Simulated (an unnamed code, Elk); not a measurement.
# Dielectric function and optical constants of LuInO2 (model structure)

Aim: the dielectric function of LuInO2 (model structure), and the optical constants that follow from it. The structure is a model built here, which may or may not match a known phase. It was built so: All S replaced by O and Tl replaced by In in the R-3m structure of LuTlS2. The cell is first relaxed with the unnamed code.

Program: Elk 11.2.3 (patched build). Level of theory: DFT, PBEsol, all-electron APW+lo, Dirac cores, scalar-relativistic bands, independent-particle optical response without local fields. Results are calculated unless marked as measured.

**1. The structure**

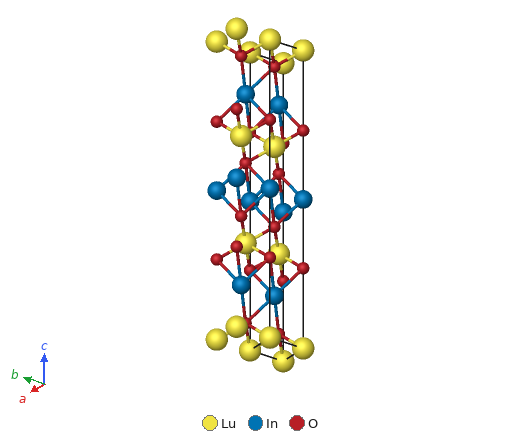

The starting structure, seen from a free direction (lutetium yellow, indium blue, oxygen red). 1×2×1 cells are drawn. This picture shows the conventional cell, with its axes. Bonds to atoms that aren't drawn are left out. Some periodic images of atoms are drawn too.

**2. Relaxation**

The structure was built or cut out here, so it is relaxed before any spectrum is computed.

This step: DFT, PBEsol, plane-wave PAW, default files, scalar-relativistic, relaxation (unnamed code).

Input file input.yaml:

```yaml
crystal:
  lattice:
    - [1.69634748, 0.97938667, 6.49260107]
    - [-1.69634748, 0.97938667, 6.49260107]
    - [0.0, -1.95877334, 6.49260107]
  atoms:
    - { symbol: Lu, position: [0.0, 0.0, 0.0] }
    - { symbol: In, position: [0.5, 0.5, 0.5] }
    - { symbol: O, position: [0.26886584, 0.26886584, 0.26886584] }
    - { symbol: O, position: [0.73113416, 0.73113416, 0.73113416] }
kpoints:
  mp_grid: { grid: [8, 8, 8] }
scf:
  occupations: { method: fermi_dirac, width: 0.05 }
hamiltonian:
  xc: pbesol
output:
  forces: true
  stress: true
relax:
  f_tol: 0.02
  max_steps: 50
  cell: {}
```

Started as:

```sh
> dft run input.yaml --threads 2 --pin off --max-ram 5120MiB --backend cpu --events-out ev --progress --plain --runs-dir out
```

Numbers of over 12 decimals in the logs are rounded to 6 here.

The program printed:

```text
basis.fft_grid_basis auto: the FFT boxes are laid along the combinations [[1, 0, -1], [0, 1, -1], [0, 0, 1]] of the cell's own vectors, 3.393, 3.393 and 6.782 Å long. The dense box has 24×24×48 points. Along the cell's own vectors, as sized, it would have 48×48×48, 4.00 times as many. Of the 12 symmetry operations that the crystal satisfies within crystal.symmetry.tolerance (time reversal apart; of a slab, those that [...]
Engine: dft, aarch64-unknown-linux-gnu
Pseudopotentials: kind: paw
Pseudopotential: Lu, paw, valence charge 25, recommended cutoff 420 eV (normal), Lu.paw
Pseudopotential: In, paw, valence charge 13, recommended cutoff 420 eV (normal), In.paw
Pseudopotential: O, paw, valence charge 6, recommended cutoff 420 eV (normal), O.paw
Functional definition: PBEsol
  exchange = pbesol_x
  correlation = pbesol_c
Crystal: 4 atoms, lattice volume = 64.720 Å³
Basis set: ecut = 420 eV, 1257 PW (Γ), FFT grids on a1−a3, a2−a3, a3, exchange–correlation on 48×48×96 points (8 copies of the dense FFT grid, shifted against one another)
Bands: 30, of which v1, the nominal top of the filled ones, is band 25 counted from 1 (24 counted from 0)
Symmetry: 12 space group operations
Space group: R-3m (ITA 166), of the structure as read, at distance tolerance 4.0e-5 Å
k-points: 65 of 512
Non-local potential: Lu, projectors of the file, l = 0: 3, l = 1: 2, l = 2: 2, l = 3: 3
Non-local potential: In, projectors of the file, l = 0: 2, l = 1: 2, l = 2: 2, l = 3: 2
Non-local potential: O, projectors of the file, l = 0: 2, l = 1: 2, l = 2: 1
PAW form: soft (Blöchl's): semilocal exchange-correlation on the pseudo side does not see the compensation charge
PAW frozen core: Lu, regenerated for the run's functional, and the local potential with it (the file was generated under x = pbe(κ = 0.804, μ = 0.219515), c = pbe(β = 0.066725))
PAW frozen core: In, regenerated for the run's functional, and the local potential with it (the file was generated under x = pbe(κ = 0.804, μ = 0.219515), c = pbe(β = 0.066725))
PAW frozen core: O, regenerated for the run's functional, and the local potential with it (the file was generated under x = pbe(κ = 0.804, μ = 0.219515), c = pbe(β = 0.066725))
PAW one-centre angular grid: Lu, 590 points (default); XC on 64 Gauss nodes
PAW one-centre angular grid: In, 590 points (default); XC on 64 Gauss nodes
PAW one-centre angular grid: O, 110 points (default); XC on 64 Gauss nodes
Initial density: superposition of atomic densities (neutral atoms: chi_scale 0, normalization atom), corrected by the library's trained network
Initial wavefunctions: pseudopotential atomic-orbital guess
Functional: x = pbesol(κ = 0.804, μ = 0.123457), c = pbesol(β = 0.046)
SCF iter   1: F=—  HF=-21262.541115 eV  |F-HF|=—  |Δ(HF+E_count)|=         —  Δρ=1.66e-2  dr2=1.84e-1  ethr=1.77e-3  ⟨swp⟩=5.4  Hψ=9417  notcnv=0
preconditioner: auto → Resta (q_TF=auto, 2.613 Å⁻¹)  ε∞=6.3  [insulator: Δε(μ)=0.807 eV  Ē_g=13.826 eV  σ=0.050 eV  W_gap=1.00  n_scr=22 (ndim 8)  ℏωp=32.0 eV  f_vac=0.001  D(μ)=0.00/eV (n_scr^D=0)  ε∞_Penn≈6.3]
SCF iter   2: F=—  HF=-21262.502424 eV  |F-HF|=—  |Δ(HF+E_count)|=   3.87e-2  Δρ=4.80e-3  dr2=2.50e-2  ethr=3.68e-4  ⟨swp⟩=2.8  Hψ=4384  notcnv=0  defer=45
SCF iter   3: F=—  HF=-21262.497328 eV  |F-HF|=—  |Δ(HF+E_count)|=   5.10e-3  Δρ=1.31e-3  dr2=1.82e-3  ethr=4.99e-5  ⟨swp⟩=2.4  Hψ=3220  notcnv=0  defer=45
SCF iter   4: F=—  HF=-21262.496952 eV  |F-HF|=—  |Δ(HF+E_count)|=   3.76e-4  Δρ=7.65e-4  dr2=7.89e-4  ethr=3.64e-6  ⟨swp⟩=3.0  Hψ=3914  notcnv=0  defer=45
SCF iter   5: F=—  HF=-21262.496523 eV  |F-HF|=—  |Δ(HF+E_count)|=   4.29e-4  Δρ=2.62e-4  dr2=3.53e-5  ethr=1.58e-6  ⟨swp⟩=2.8  Hψ=4421  notcnv=0  defer=45
SCF iter   6: F=—  HF=-21262.496518 eV  |F-HF|=—  |Δ(HF+E_count)|=   4.64e-6  Δρ=9.22e-5  dr2=6.19e-6  ethr=7.06e-8  ⟨swp⟩=2.0  Hψ=3910  notcnv=0  defer=45
SCF iter   7: F=—  HF=-21262.496516 eV  |F-HF|=—  |Δ(HF+E_count)|=   1.77e-6  Δρ=2.56e-5  dr2=4.61e-7  ethr=1.24e-8  ⟨swp⟩=2.4  Hψ=3630  notcnv=0  defer=45
SCF iter   8: F=—  HF=-21262.496517 eV  |F-HF|=—  |Δ(HF+E_count)|=   8.95e-8  Δρ=1.65e-5  dr2=1.22e-7  ethr=2.00e-10  ⟨swp⟩=6.2  Hψ=10384  notcnv=0
SCF iter   9: F=-21262.496517 eV  HF=-21262.496517 eV  |F-HF|=5.42e-9  |Δ(HF+E_count)|=   2.43e-8  Δρ=2.53e-6  dr2=2.93e-9  ethr=2.00e-10  ⟨swp⟩=5.8  Hψ=9397  notcnv=0
SCF 1 converged in 9 iterations: F = -21262.496517 eV  dr2 = 2.93e-9
  greatest PAW one-centre occupation: 0.998 electrons in one spin orbital (limit 2), on the Lu atom at site 0 (counted from 0), in its partial waves of l = 0
relax step   1: F+E_penalty+E_count = -21262.49651651 eV  Δ(F+E_penalty+E_count) = +0.000e0 eV  max|allowed force component| = 1.816e0 eV/Å  Δτ_max = 0.0000 Å  P = -7.916 GPa  Ω = 64.720 Å³  (9 SCF iters, dr2 threshold 1.00e-7 eV, accepted)
Crystal: 4 atoms, lattice volume = 62.810 Å³
Basis set: ecut = 420 eV, 1233 PW (Γ), FFT grids on a1−a3, a2−a3, a3, exchange–correlation on 48×48×96 points (8 copies of the dense FFT grid, shifted against one another)
Initial density: handed on by an earlier stage of this run
Initial wavefunctions: those handed on with the density
iter 1 solved again at ethr=1.53e-4 eV; its pass at ethr=3.10e-3 eV (dr2=7.65e-2 eV) is discarded
SCF iter   1: F=—  HF=-21262.793950 eV  |F-HF|=—  |Δ(HF+E_count)|=         —  Δρ=1.56e-2  dr2=7.65e-2  ethr=1.53e-4  ⟨swp⟩=2.0  Hψ=15457  notcnv=0
preconditioner: auto → Resta (q_TF=auto, 2.627 Å⁻¹)  ε∞=6.5  [insulator: Δε(μ)=0.469 eV  Ē_g=13.855 eV  σ=0.050 eV  W_gap=0.98  n_scr=22 (ndim 8)  ℏωp=32.5 eV  f_vac=0.000  D(μ)=0.01/eV (n_scr^D=0)  ε∞_Penn≈6.5]
SCF iter   2: F=—  HF=-21262.776712 eV  |F-HF|=—  |Δ(HF+E_count)|=   1.72e-2  Δρ=7.75e-3  dr2=2.24e-2  ethr=1.53e-4  ⟨swp⟩=2.0  Hψ=2522  notcnv=0
SCF iter   3: F=—  HF=-21262.773743 eV  |F-HF|=—  |Δ(HF+E_count)|=   2.97e-3  Δρ=2.02e-3  dr2=1.37e-3  ethr=4.47e-5  ⟨swp⟩=2.2  Hψ=3681  notcnv=0
SCF iter   4: F=—  HF=-21262.773862 eV  |F-HF|=—  |Δ(HF+E_count)|=   1.19e-4  Δρ=1.46e-3  dr2=7.33e-4  ethr=2.73e-6  ⟨swp⟩=3.0  Hψ=4581  notcnv=0
SCF iter   5: F=—  HF=-21262.773437 eV  |F-HF|=—  |Δ(HF+E_count)|=   4.25e-4  Δρ=8.21e-4  dr2=2.17e-4  ethr=1.47e-6  ⟨swp⟩=3.2  Hψ=4219  notcnv=0
SCF iter   6: F=—  HF=-21262.773345 eV  |F-HF|=—  |Δ(HF+E_count)|=   9.20e-5  Δρ=1.24e-4  dr2=5.08e-6  ethr=4.34e-7  ⟨swp⟩=3.2  Hψ=5018  notcnv=0
SCF iter   7: F=—  HF=-21262.773344 eV  |F-HF|=—  |Δ(HF+E_count)|=   1.13e-6  Δρ=6.07e-5  dr2=1.62e-6  ethr=1.02e-8  ⟨swp⟩=3.1  Hψ=4381  notcnv=0
SCF iter   8: F=-21262.773343 eV  HF=-21262.773343 eV  |F-HF|=1.11e-7  |Δ(HF+E_count)|=   2.90e-7  Δρ=1.49e-5  dr2=1.11e-7  ethr=8.00e-10  ⟨swp⟩=4.9  Hψ=11515  notcnv=0
SCF 2 converged in 8 iterations: F = -21262.773343 eV  dr2 = 1.11e-7
relax step   2: F+E_penalty+E_count = -21262.77334323 eV  Δ(F+E_penalty+E_count) = -2.768e-1 eV  max|allowed force component| = 7.502e-1 eV/Å  Δτ_max = 0.1949 Å  P = +0.611 GPa  Ω = 62.810 Å³  energy of the carried Pulay correction = +5.383e-3 eV  (8 SCF iters, dr2 threshold 4.00e-7 eV, accepted)
Crystal: 4 atoms, lattice volume = 61.593 Å³
Basis set: ecut = 420 eV, 1215 PW (Γ), FFT grids on a1−a3, a2−a3, a3, exchange–correlation on 48×48×96 points (8 copies of the dense FFT grid, shifted against one another)
iter 1 solved again at ethr=2.06e-5 eV; its pass at ethr=3.10e-3 eV (dr2=1.03e-2 eV) is discarded
SCF iter   1: F=—  HF=-21262.825249 eV  |F-HF|=—  |Δ(HF+E_count)|=         —  Δρ=5.51e-3  dr2=9.50e-3  ethr=2.06e-5  ⟨swp⟩=2.4  Hψ=14400  notcnv=0
preconditioner: auto → Resta (q_TF=auto, 2.635 Å⁻¹)  ε∞=6.5  [insulator: Δε(μ)=0.549 eV  Ē_g=13.952 eV  σ=0.050 eV  W_gap=0.99  n_scr=22 (ndim 8)  ℏωp=32.8 eV  f_vac=0.000  D(μ)=0.00/eV (n_scr^D=0)  ε∞_Penn≈6.5]
SCF iter   2: F=—  HF=-21262.823088 eV  |F-HF|=—  |Δ(HF+E_count)|=   2.16e-3  Δρ=2.50e-3  dr2=1.57e-3  ethr=1.90e-5  ⟨swp⟩=2.0  Hψ=2784  notcnv=0
SCF iter   3: F=—  HF=-21262.822775 eV  |F-HF|=—  |Δ(HF+E_count)|=   3.12e-4  Δρ=4.73e-4  dr2=3.85e-5  ethr=3.14e-6  ⟨swp⟩=2.0  Hψ=3436  notcnv=0
SCF iter   4: F=—  HF=-21262.822774 eV  |F-HF|=—  |Δ(HF+E_count)|=   1.20e-6  Δρ=1.18e-4  dr2=5.27e-6  ethr=7.71e-8  ⟨swp⟩=2.8  Hψ=4401  notcnv=0
SCF iter   5: F=—  HF=-21262.822774 eV  |F-HF|=—  |Δ(HF+E_count)|=   2.55e-7  Δρ=4.39e-5  dr2=1.29e-6  ethr=1.05e-8  ⟨swp⟩=3.1  Hψ=4475  notcnv=0
SCF iter   6: F=—  HF=-21262.822773 eV  |F-HF|=—  |Δ(HF+E_count)|=   1.31e-6  Δρ=2.05e-5  dr2=3.37e-7  ethr=8.00e-10  ⟨swp⟩=7.0  Hψ=11268  notcnv=0
SCF iter   7: F=-21262.822773 eV  HF=-21262.822773 eV  |F-HF|=1.52e-8  |Δ(HF+E_count)|=   1.62e-7  Δρ=6.26e-6  dr2=2.98e-8  ethr=6.74e-10  ⟨swp⟩=6.2  Hψ=9427  notcnv=0
SCF 3 converged in 7 iterations: F = -21262.822773 eV  dr2 = 2.98e-8
relax step   3: F+E_penalty+E_count = -21262.82277294 eV  Δ(F+E_penalty+E_count) = -4.943e-2 eV  max|allowed force component| = 5.654e-2 eV/Å  Δτ_max = 0.0714 Å  P = +0.396 GPa  Ω = 61.593 Å³  energy of the carried Pulay correction = +8.895e-3 eV  (7 SCF iters, dr2 threshold 4.00e-7 eV, accepted)
[...]
relax step   4: F+E_penalty+E_count = -21262.82457112 eV  Δ(F+E_penalty+E_count) = -1.798e-3 eV  max|allowed force component| = 6.767e-3 eV/Å  Δτ_max = 0.0072 Å  P = -0.085 GPa  Ω = 62.022 Å³  energy of the carried Pulay correction = +7.650e-3 eV  (6 SCF iters, dr2 threshold 4.00e-7 eV, accepted)
[...]
relax step   5: F+E_penalty+E_count = -21262.82484767 eV  Δ(F+E_penalty+E_count) = -2.766e-4 eV  max|allowed force component| = 6.832e-4 eV/Å  Δτ_max = 0.0000 Å  P = -0.003 GPa  Ω = 61.970 Å³  energy of the carried Pulay correction = +7.801e-3 eV  (6 SCF iters, dr2 threshold 2.35e-7 eV, accepted)
[...]
relax step   6: F+E_penalty+E_count = -21262.81806574 eV  Δ(F+E_penalty+E_count) = +6.782e-3 eV  max|allowed force component| = 2.877e-4 eV/Å  Δτ_max = 0.0000 Å  P = -0.138 GPa  Ω = 61.970 Å³  stress off target by 1.47e-1 GPa  SCF on the basis re-selected at this cell (its energy is not comparable with the rows above)  (7 SCF iters)
[...]
relax step   7: F+E_penalty+E_count = -21262.81832938 eV  Δ(F+E_penalty+E_count) = -2.636e-4 eV  max|allowed force component| = 6.488e-4 eV/Å  Δτ_max = 0.0007 Å  P = -0.025 GPa  Ω = 61.898 Å³  energy of the carried Pulay correction = +2.275e-4 eV  (6 SCF iters, dr2 threshold 5.42e-8 eV, accepted)
iter 1 solved again at ethr=8.78e-8 eV; its pass at ethr=3.10e-3 eV (dr2=4.39e-5 eV) is discarded
SCF iter   1: F=—  HF=-21262.818135 eV  |F-HF|=—  |Δ(HF+E_count)|=         —  Δρ=9.67e-6  dr2=1.54e-8  ethr=8.78e-8  ⟨swp⟩=4.5  Hψ=17589  notcnv=0
preconditioner: auto → Resta (q_TF=auto, 2.633 Å⁻¹)  ε∞=6.5  [insulator: Δε(μ)=0.517 eV  Ē_g=13.924 eV  σ=0.050 eV  W_gap=0.99  n_scr=22 (ndim 8)  ℏωp=32.7 eV  f_vac=0.000  D(μ)=0.00/eV (n_scr^D=0)  ε∞_Penn≈6.5]
SCF iter   2: F=—  HF=-21262.818123 eV  |F-HF|=—  |Δ(HF+E_count)|=   1.17e-5  Δρ=4.10e-6  dr2=2.45e-9  ethr=3.08e-11  ⟨swp⟩=3.9  Hψ=6104  notcnv=0
SCF iter   3: F=—  HF=-21262.818123 eV  |F-HF|=—  |Δ(HF+E_count)|=   1.36e-9  Δρ=2.04e-6  dr2=5.88e-10  ethr=4.90e-12  ⟨swp⟩=2.4  Hψ=3741  notcnv=0
SCF iter   4: F=—  HF=-21262.818123 eV  |F-HF|=—  |Δ(HF+E_count)|=  3.35e-10  Δρ=1.10e-6  dr2=1.95e-10  ethr=1.18e-12  ⟨swp⟩=2.8  Hψ=4033  notcnv=0
iter 5 did not close the SCF: its close was put off for the readings that it lacked (scf_convergence_deferred on its scf_iter line)
SCF iter   5: F=-21262.818123 eV  HF=-21262.818123 eV  |F-HF|=3.64e-12  |Δ(HF+E_count)|=  9.09e-11  Δρ=1.03e-7  dr2=7.87e-12  ethr=1.00e-12  ⟨swp⟩=2.0  Hψ=2777  notcnv=0
SCF iter   6: F=-21262.818123 eV  HF=-21262.818123 eV  |F-HF|=7.28e-12  |Δ(HF+E_count)|=  3.64e-12  Δρ=3.43e-8  dr2=7.05e-13  ethr=1.00e-12  ⟨swp⟩=4.9  Hψ=10110  notcnv=0
SCF 8 converged in 6 iterations: F = -21262.818123 eV  dr2 = 7.05e-13
relax step   8: F+E_penalty+E_count = -21262.81812305 eV  Δ(F+E_penalty+E_count) = +2.063e-4 eV  max|allowed force component| = 6.517e-4 eV/Å  Δτ_max = 0.0000 Å  P = -0.028 GPa  Ω = 61.898 Å³  stress off target by 3.20e-2 GPa  SCF on the basis re-selected at this cell (its energy is not comparable with the rows above)  (6 SCF iters)
basis re-selected at this cell: Δ(F+E_penalty+E_count) = +2.063e-4 eV, ΔP = -0.003 GPa vs the last step (what re-selecting the basis moved, of the pressure what is left beyond the Pulay correction that the steps carried, after the strain that the cell walked since its last selection, with what the two solves' SCF thresholds leave and, on support functions, any second-order correction that the steps lacked; it is no m [...]
SCF converged after 6 iterations
Free energy (F): -21262.818123 eV
Harris-Foulkes:  -21262.818123 eV  (|F-HF|=7.28e-12)
Internal energy: -21262.818040 eV  (E = F + TS)
E sigma→0 (E₀):  -21262.818081 eV
Entropy (-TS):   -0.000083 eV (-0.021 meV/atom)
Fermi energy:    11.954581 eV
--- Per-component energies (eV) ---
  E_band       = 35.385079
  E_kinetic    = 1011.408746
  E_local      = -9357.292807  (includes V_loc(G=0)·N_el)
  E_nonlocal   = 1046.318409
  E_hartree    = 3950.208674
  E_xc         = -578.928163
  E_vxc        = -548.254569  (∫ρ·V_xc dr)
  E_paw        = -11639.277595  (= ΣΔE_a)
  E_vpaw       = -17.216870  (= ΣTr[D̂ρ^β])
  E_aug_tail   = 0.004810  (compensation charges beyond the density's cutoff)
  E_ewald      = -5696.758759
  E_core_change = 1.498646  (= ΣΔE_core)
  E_smearing   = -0.000083  (= −TS)
  E_closure    = -0.000000  (closes the sum)
  Σ components = -21262.818123   (vs F -21262.818123, Δ=0.00e0)
--- Forces (eV/Å), atoms counted from 1 ---
  atom   1  Lu     0.00000000     0.00000000     0.00000000
  atom   2  In     0.00000000     0.00000000    -0.00000000
  atom   3  O      0.00000000     0.00000000     0.00065168
  atom   4  O     -0.00000000    -0.00000000    -0.00065168
  max |Σ_I F_I| component: 4.63e-18 eV/Å
--- Stress (GPa, compression-positive) ---
       -0.032032       0.000000      -0.000000
        0.000000      -0.032032      -0.000000
       -0.000000      -0.000000      -0.019651
  P = ⅓ Tr σ = -0.0279 GPa (-0.279 kbar)
--- Relaxed structure (6 steps of the walk, 6 accepted, 2 SCFs on fresh bases) ---
  F+E_penalty+E_count = -21262.81812305 eV   max|allowed force component| = 6.517e-4 eV/Å   (the final SCF, on the basis selected at the relaxed cell)
  cell:  # Å, volume = 61.8980 Å³
    - [1.669768, 0.964041, 6.408758]
    - [-1.669768, 0.964041, 6.408758]
    - [-2.379015973015827e-17, -1.928082, 6.408758]
  atoms:
    - { symbol: Lu, position: [5.121039513196039e-19, 5.12103951319602e-19, 5.121039513196022e-19] }
    - { symbol: In, position: [0.5, 0.5, 0.5] }
    - { symbol: O, position: [0.275543, 0.275543, 0.275543] }
    - { symbol: O, position: [0.724457, 0.724457, 0.724457] }
```

Elapsed: 30 s, on 2 threads of Arm Neoverse V2, shared host; peak memory 0.44 GiB; 58 s of CPU time.

The steps of the relaxation:

```
step  energy less that of the first step (eV)  largest force component (eV/Å)  pressure (GPa)  volume (Å³)
   1                                   0.0000                          1.8156           -7.92        64.72
   2                                  -0.2768                          0.7502            0.61        62.81
   3                                  -0.3263                          0.0565            0.40        61.59
   4                                  -0.3281                          0.0068           -0.09        62.02
   5                                  -0.3283                          0.0007            0.00        61.97
  6*                                  -0.3215                          0.0003           -0.14        61.97
   7                                  -0.3218                          0.0006           -0.02        61.90
  8*                                  -0.3216                          0.0007           -0.03        61.90
```

Relaxation steps marked * repeat the geometry before them on a plane-wave basis chosen anew for their cell, so energy and pressure can jump there.

Forces are held to the 12 operations that the run works with; a distortion that breaks them can't arise in this run.

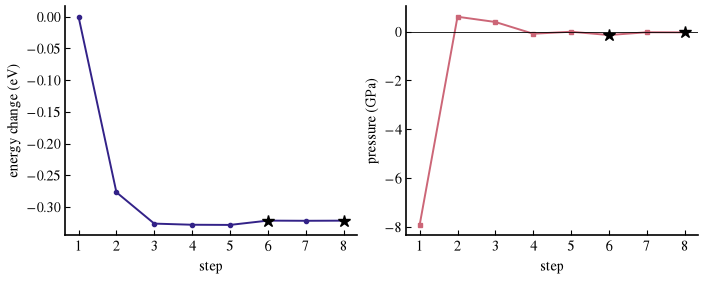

Energy and pressure along the relaxation. Stars mark steps on a basis chosen anew.

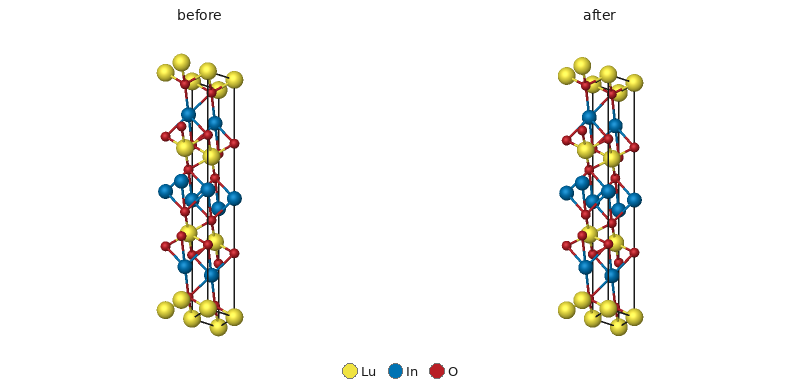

The structure before and after the relaxation, drawn at the same scale. Bonds to atoms that aren't drawn are left out.

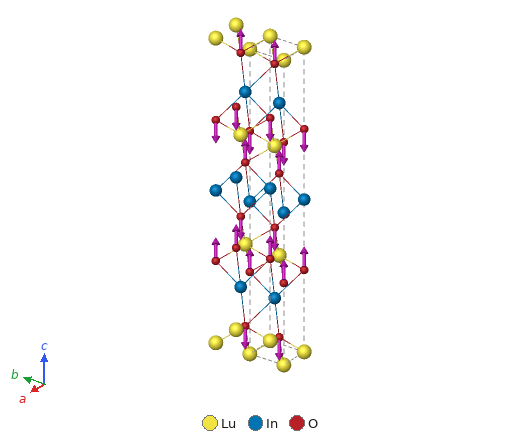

Displacements in the relaxation, exaggerated, measured against the changing cell; the longest in the cell stands for 0.13 Å. Bonds to atoms that aren't drawn are left out. 1×2×1 conventional cells are drawn. Some periodic images of atoms are drawn too.

```
conventional cell, symmetrised  before   after  change
                         a (Å)   3.393   3.340  -1.6 %
                         b (Å)   3.393   3.340  -1.6 %
                         c (Å)  19.478  19.226  -1.3 %
              volume (Å³/atom)   16.18   15.47  -4.4 %
```

The atoms that moved most (Å, as changes of fractional coordinates times the final cell):

```
atom     dx     dy      dz  length
  O4  0.000  0.000  -0.128   0.128
  O3  0.000  0.000   0.128   0.128
```

The relaxed structure:

```cif
data_structure
_symmetry_space_group_name_H-M 'P 1'
_symmetry_Int_Tables_number 1
_cell_length_a 6.6925
_cell_length_b 6.6925
_cell_length_c 6.6925
_cell_angle_alpha 28.896
_cell_angle_beta 28.896
_cell_angle_gamma 28.896
_cell_volume 61.90
loop_
_atom_site_label
_atom_site_type_symbol
_atom_site_fract_x
_atom_site_fract_y
_atom_site_fract_z
_atom_site_occupancy
Lu1 Lu 0.00000 0.00000 0.00000 1
In2 In 0.50000 0.50000 0.50000 1
O3 O 0.27554 0.27554 0.27554 1
O4 O 0.72446 0.72446 0.72446 1
```

The relaxation ends with a largest force component of 6.5e-4 eV/Å and a pressure of -0.03 GPa.

(Continued in part 2 of 2.)

[Machine, clock and banner lines and Python warnings are left out of the logs.]

[Logs are printed without paths, hosts, clocks, repeated set-up lines and the standing remarks that a program may print on its own settings, such as how far it seeks lower states.]

[Hosts, paths, dates, database ids (printed as entryN), source tags and the programs' standing remarks are cut or masked in the printed files.]
